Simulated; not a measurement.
## Geometry relaxation, with input and output: GeHClF

GeHClF, multiplicity 2, computed with B3LYP/def2-SVP, UKS.

Figures and captions count atoms from 1; the log counts them from 0 in places.

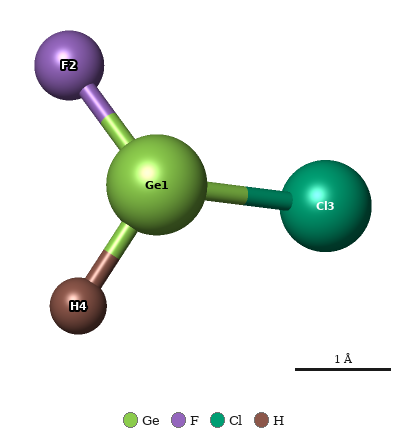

*The starting structure (ball-and-stick view, seen at a tilt; atoms are numbered from 1 in the order of the input). Sticks mark near contacts.*

**Summary**

```tsv
quantity	value
outcome	converged
total energy	−2637.252841 hartree
basis functions	69
largest force	0.011 eV/Å
⟨S²⟩	0.753
SCF solution under orbital rotations	stable
dipole moment	2.10 D
hardware	1 thread of Arm Neoverse V2, 24 GiB of memory available, shared host
wall time	17 s
peak memory	0.18 GiB
```

**Input**
```yaml
crystal:
  periodic: [false, false, false]
  atoms:
    - symbol: Ge
      position_ang: [0.237100, 0.477900, 0.107700]
    - symbol: F
      position_ang: [1.896000, 0.253800, -0.276600]
    - symbol: Cl
      position_ang: [-0.627600, 1.648100, -1.423900]
    - symbol: H
      position_ang: [0.117300, 1.130400, 1.475800]
basis:
  gaussian:
    orbitals: def2-SVP
magnetization:
  spin_polarized: true
  initial_magnetization: 1
hamiltonian:
  xc: {name: B3LYP}
relax: {}
```

Launched with:
```bash
dft run input.yaml --threads 1 --pin off --max-ram 3480MiB --events-out events.jsonl --progress --plain --runs-dir runs
```

**Output**
```
The last accepted step is kept in runs//last_step.txt (removed where the run ends without a failure and the disk answers)
Functional definition: B3LYP
  name "B3LYP"
  parameter a0 = 0.2
  parameter ax = 0.72
  parameter ac = 0.81
  exchange = (1 - a0 - ax)*slater_x + ax*b88_x + a0*exact_x
  correlation = (1 - ac)*vwn_rpa_c + ac*lyp_c
702 factors; integrals over basis functions are off by at most 2.4e-4 eV
mean field evaluation 1: about -71761.0999 eV, gradient 2.6e1 eV
mean field evaluation 2: about -71753.9668 eV, gradient 5.4e1 eV
mean field evaluation 4: about -71763.1780 eV, gradient 2.0e0 eV
mean field evaluation 8: about -71763.2002 eV, gradient 7.6e-2 eV
mean field evaluation 16: about -71763.2003 eV, gradient 4.3e-5 eV
mean field -71763.20026140 eV, -2637.2489667624 hartree, gradient 4.3e-5 eV, S^2 0.751951; 0 other end points of the search recorded, 0 dependent functions left out
the calculation of the forces begins
reference -71763.20045354 eV, -2637.2489738232 hartree; 30, 29 occupied and 39, 40 virtual orbitals, 702 factors
relax step   1: F+E_penalty+E_count = -71763.20026140 eV  Δ(F+E_penalty+E_count) = +0.000e0 eV  max|allowed force component| = 1.376e0 eV/Å  Δτ_max = 0.0000 Å  (28 SCF iters, accepted)
these checks for a lower state are left out or cut short: starts, cluster_reference, orbital_swaps, neighbouring_geometries, increment
702 factors; integrals over basis functions are off by at most 2.4e-4 eV
mean field -71763.28572675 eV, -2637.2521075560 hartree, gradient 9.3e-6 eV, S^2 0.752929; 0 other end points of the search recorded, 0 dependent functions left out
the calculation of the forces begins
reference -71763.28591693 eV, -2637.2521145450 hartree; 30, 29 occupied and 39, 40 virtual orbitals, 702 factors
relax step   2: F+E_penalty+E_count = -71763.28572675 eV  Δ(F+E_penalty+E_count) = -8.547e-2 eV  max|allowed force component| = 3.033e-1 eV/Å  Δτ_max = 0.1307 Å  (33 SCF iters, accepted)
these checks for a lower state are left out or cut short: starts, cluster_reference, orbital_swaps, neighbouring_geometries, increment
702 factors; integrals over basis functions are off by at most 2.5e-4 eV
mean field -71763.30527930 eV, -2637.2528260990 hartree, gradient 1.3e-5 eV, S^2 0.752762; 0 other end points of the search recorded, 0 dependent functions left out
the calculation of the forces begins
reference -71763.30547047 eV, -2637.2528331241 hartree; 30, 29 occupied and 39, 40 virtual orbitals, 702 factors
relax step   3: F+E_penalty+E_count = -71763.30527930 eV  Δ(F+E_penalty+E_count) = -1.955e-2 eV  max|allowed force component| = 6.182e-2 eV/Å  Δτ_max = 0.0481 Å  (32 SCF iters, accepted)
these checks for a lower state are left out or cut short: starts, cluster_reference, orbital_swaps, neighbouring_geometries, increment
702 factors; integrals over basis functions are off by at most 2.5e-4 eV
mean field evaluation 32: about -71763.2985 eV, gradient 1.4e-1 eV
mean field -71763.30545500 eV, -2637.2528325556 hartree, gradient 8.9e-5 eV, S^2 0.752776; 0 other end points of the search recorded, 0 dependent functions left out
the calculation of the forces begins
reference -71763.30564619 eV, -2637.2528395819 hartree; 30, 29 occupied and 39, 40 virtual orbitals, 702 factors
relax step   4: F+E_penalty+E_count = -71763.30545500 eV  Δ(F+E_penalty+E_count) = -1.757e-4 eV  max|allowed force component| = 2.546e-2 eV/Å  Δτ_max = 0.0030 Å  (23 SCF iters, accepted)
these checks for a lower state are left out or cut short: starts, cluster_reference, orbital_swaps, neighbouring_geometries, increment
702 factors; integrals over basis functions are off by at most 2.5e-4 eV
mean field -71763.30550155 eV, -2637.2528342665 hartree, gradient 1.9e-5 eV, S^2 0.752783; 0 other end points of the search recorded, 0 dependent functions left out
the calculation of the forces begins
reference -71763.30569273 eV, -2637.2528412922 hartree; 30, 29 occupied and 39, 40 virtual orbitals, 702 factors
relax step   5: F+E_penalty+E_count = -71763.30550155 eV  Δ(F+E_penalty+E_count) = -4.656e-5 eV  max|allowed force component| = 8.887e-3 eV/Å  Δτ_max = 0.0025 Å  (26 SCF iters, accepted)
```

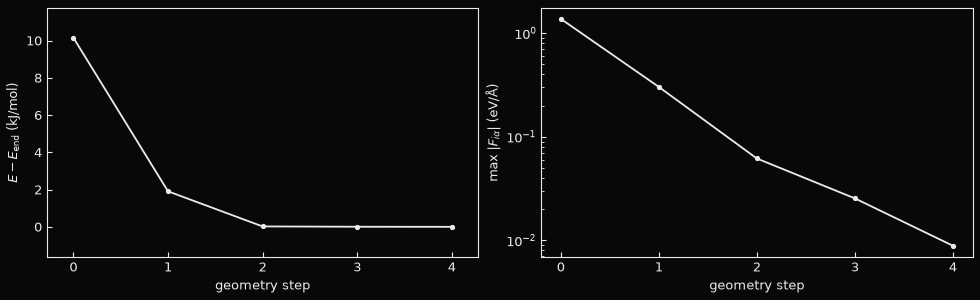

*Progress of the relaxation, step by step (the first geometry is step 0 here and step 1 in the log).*

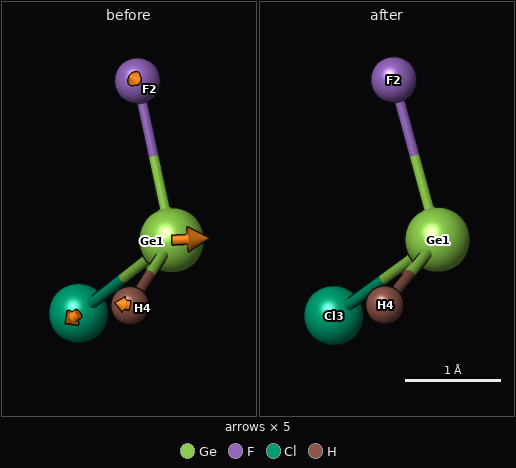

*Before (left) and after (right) the relaxation, at one scale (ball-and-stick view, seen at an oblique angle). The orange arrows give the displacements, magnified 5 times.*

The energy falls by 10.2 kJ/mol in 4 geometry steps. The largest force component goes from 1.4 to 0.0089 eV/Å. Ge1 moves most after the best rigid fit: 0.084 Å. By element the largest moves are Ge 0.084 Å, Cl 0.042 Å, H 0.035 Å, F 0.032 Å. Distances before and after: Ge1–Cl3 2.113 → 2.182 Å, Ge1–H4 1.520 → 1.572 Å, Ge1–F2 1.718 → 1.751 Å. Among the angles that change: Cl3–Ge1–H4 112.5° → 108.2°, F2–Ge1–H4 109.5° → 105.3°. (Atoms are counted from 1 in the order of the input.)

```
702 factors; integrals over basis functions are off by at most 2.5e-4 eV
mean field -71763.30550155 eV, -2637.2528342665 hartree, gradient 1.9e-5 eV, S^2 0.752783; 1 other end points of the search recorded, 0 dependent functions left out
the calculation of the forces begins
reference -71763.30569273 eV, -2637.2528412922 hartree; 30, 29 occupied and 39, 40 virtual orbitals, 702 factors
Total energy: -71763.30569273 eV, -2637.2528412922 hartree
Atom 0 at     0.211533     0.398486     0.103806 Å, force     0.002602     0.005085    -0.008887 eV/Å
Atom 1 at     1.919629     0.267720    -0.259162 Å, force    -0.005349    -0.000110     0.001487 eV/Å
Atom 2 at    -0.644211     1.683518    -1.438724 Å, force     0.002511    -0.005022     0.004601 eV/Å
Atom 3 at     0.135848     1.160476     1.477081 Å, force     0.000236     0.000046     0.002798 eV/Å
Dipole moment:    -0.261589    -0.147784     0.318338 e Å
```

**Trajectory as extended XYZ (Å, eV, eV/Å), 5 frames, from step=1 to step=5**
```
4
Properties=species:S:1:pos:R:3:forces:R:3 step=1 energy=-71763.20026
Ge    0.2371    0.4779    0.1077   -0.7217  -1.3762   0.3096
F     1.8960    0.2538   -0.2766    1.0119   0.0677  -0.1468
Cl   -0.6276    1.6481   -1.4239   -0.3894   0.7697  -0.7616
H     0.1173    1.1304    1.4758    0.0992   0.5389   0.5987
4
Properties=species:S:1:pos:R:3:forces:R:3 step=2 energy=-71763.28573
Ge    0.2015    0.3522    0.1117   -0.0603   0.3033  -0.0089
F     1.9017    0.2934   -0.2656    0.2594  -0.1672  -0.0269
Cl   -0.6162    1.6838   -1.4043   -0.1456  -0.0289  -0.1328
H     0.1357    1.1808    1.4412   -0.0535  -0.1072   0.1686
4
Properties=species:S:1:pos:R:3:forces:R:3 step=3 energy=-71763.30528
Ge    0.2131    0.3977    0.1013   -0.0523  -0.0120   0.0431
F     1.9198    0.2667   -0.2560    0.0618  -0.0027  -0.0241
Cl   -0.6455    1.6838   -1.4345   -0.0082   0.0177  -0.0363
H     0.1355    1.1619    1.4721   -0.0013  -0.0030   0.0173
4
Properties=species:S:1:pos:R:3:forces:R:3 step=4 energy=-71763.30545
Ge    0.2128    0.3985    0.1022   -0.0255  -0.0026   0.0218
F     1.9205    0.2664   -0.2574    0.0217   0.0025  -0.0109
Cl   -0.6457    1.6839   -1.4368    0.0017   0.0044  -0.0128
H     0.1352    1.1613    1.4751    0.0020  -0.0043   0.0019
4
Properties=species:S:1:pos:R:3:forces:R:3 step=5 energy=-71763.30550
Ge    0.2115    0.3985    0.1038    0.0026   0.0051  -0.0089
F     1.9196    0.2677   -0.2592   -0.0053  -0.0001   0.0015
Cl   -0.6442    1.6835   -1.4387    0.0025  -0.0050   0.0046
H     0.1358    1.1605    1.4771    0.0002   0.0000   0.0028
```

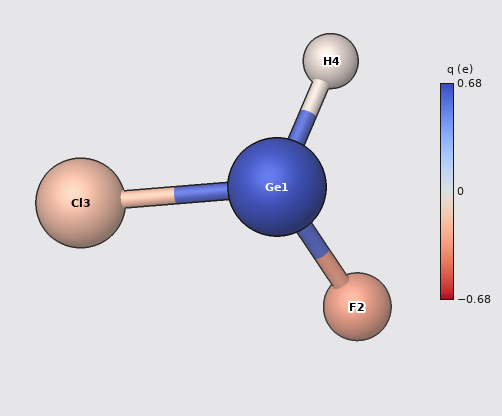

*Mulliken charges, as the colour of each atom (ball-and-stick view, seen on its broad side; atoms are numbered from 1 in the order of the input).*

By element: Ge +0.65, F −0.37, Cl −0.23 and H −0.05 e.
